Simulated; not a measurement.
# Density of states of liquid Sb at 910 K

Liquid Sb at 910 K. The cell, 114 atoms, is a snapshot of molecular dynamics with a machine-learned potential. Computed with PBE (a plane-wave cutoff of 420 eV and the Γ point alone). The curves show what each shell contributes.

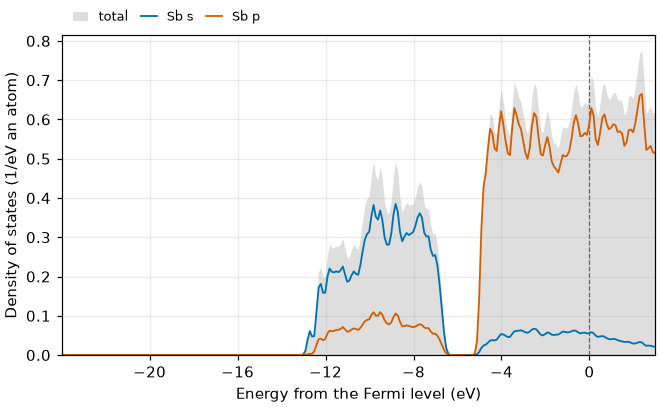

There is no gap: within half an eV of the Fermi level the cell has 0.65 states per eV and atom on average, almost all Sb p. Spin–orbit coupling is left out. Another cell of the same composition would give a somewhat different curve.

Cost of the run (SCF and DOS, PBE, Sb, 114 atoms, k-mesh 1×1×1, cutoff 420 eV): 3.5 min of wall time on 8 threads of Arm Neoverse N1, shared host.
